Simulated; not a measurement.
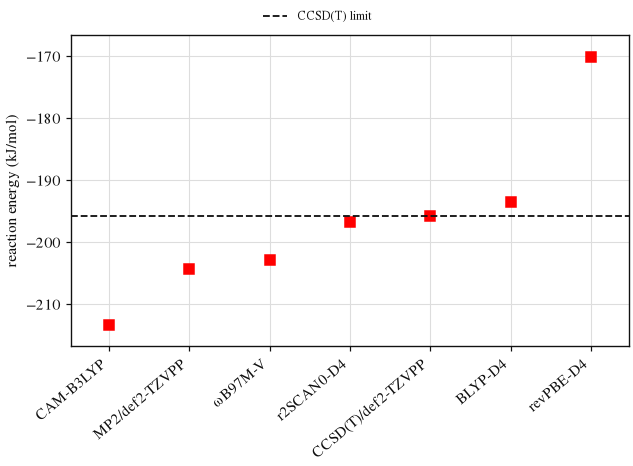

Electronic reaction energy of AlSi₂NH₈O ([NH2][Al]([SiH3])[SiH2]O) + HF (F) → AlSiNH₅F ([NH2][Al]([F])[SiH3]) + SiH₄O (O[SiH3]) (SMILES in brackets) at several levels (functionals in def2-TZVPP unless a basis is named), isolated molecules at PBE0-D4 triple-zeta geometries, minima by their frequencies, no zero-point or thermal terms. The line is frozen-core CCSD(T) at the basis limit (MP2 extrapolated from triple and quadruple zeta, plus CCSD(T) less MP2 in a smaller set). No dispersion term is added to CAM-B3LYP. The distance of MP2/def2-TZVPP and CCSD(T)/def2-TZVPP to the limit includes basis error.

Question: What do zero-point energy and temperature add?

Answer: Zero-point change 0.3 kJ/mol; at 298.15 K and 1 bar the CCSD(T) limit plus thermal terms gives an enthalpy of reaction of −200.1 and a free energy of −201.9 kJ/mol (harmonic PBE0-D4 modes, ideal gas).

Question: Give the values.

Answer:
```csv
level,kJ/mol,less CCSD(T) limit
CAM-B3LYP,−213.3,−17.5
MP2/def2-TZVPP,−204.4,−8.6
ωB97M-V,−202.9,−7.1
r2SCAN0-D4,−196.7,−0.9
CCSD(T)/def2-TZVPP,−195.8,0.0
BLYP-D4,−193.6,2.3
revPBE-D4,−170.1,25.7
CCSD(T) limit,−195.8,0.0
```

Note: one conformer of each flexible molecule.
